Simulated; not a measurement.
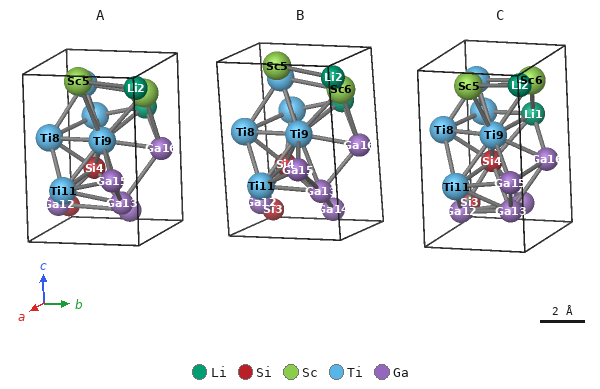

3 geometries from one relaxation of solid Li2Sc2Ti5Ga5Si2 (a generated structure, set up in P1) (coarse preliminary run), in shuffled order. Style: ball-and-stick. Shown: the cell of the calculation, reduced to other axes, slightly off an axis. Lengths and directions refer to the drawn axes.

Case: elements placed on the hcp lattice with like neighbours, relaxed further on a centred mesh.

The calculation used an electronic-structure code, DFT PBE, scalar-relativistic, plane waves, PAW. (plane-wave cutoff 420 eV; k-point mesh 5 × 4 × 3; occupations gaussian; smearing width 0.1 eV; no spin polarisation; cell and atoms relaxed; force threshold 0.04 eV/Å; at most 25 steps)

Put them in the order of the run, from the start to the converged end.

C, A, B. They are steps 0, 10, 20, at +43.8 meV per atom, +25.5 meV per atom relative to the last. The largest move relative to the cell is that of a Ga atom, 1.22 Å roughly along [3 −2 1]. Largest moves by element: Ga 1.22 Å, Li 0.67 Å, Si 0.61 Å, Sc 0.61 Å, Ti 0.46 Å. The volume changes by +0.7 %, with a 5.631 → 5.238 Å (−7.0 %), b 5.852 → 6.405 Å (+9.4 %), c 8.700 → 8.806 Å (+1.2 %), α 81.4° → 80.5°, β 84.5° → 75.8°, γ 75.5° → 75.7°. Some distances before and after: Ga–Sc 2.954 → 4.307 Å, Ga–Ga 2.857 → 4.168 Å, Sc–Si 4.847 → 3.546 Å, Ga–Ga 2.854 → 4.105 Å. New bonds form, among them: Ga–Sc (3.87 → 2.92 Å), Ga–Ti (3.69 → 2.84 Å). Among the angles between lasting bonds that change: Si–Ga–Sc 121.7° → 84.6°, Ti–Ga–Ga 90.2° → 124.2°, Si–Ga–Si 85.2° → 117.9°. The space group stays P1 (No. 1). The energy falls by 43.8 meV per atom in 17 accepted moves (20 points after the start). The largest force component goes from 0.12 to 0.013 eV/Å. The pressure goes from 0.06 to 0.06 GPa. The line search rejected the trial steps at points 8, 13 of the run. The SCF was repeated once at an unchanged geometry on a basis and grid sized afresh for the cell, which shifted the energy by 0.5 meV per atom at most. Cost: 6.9 min on 4 threads of Intel(R) Xeon(R) 6975P-C (Granite Rapids), on a shared host, peak memory 1.4 GiB.
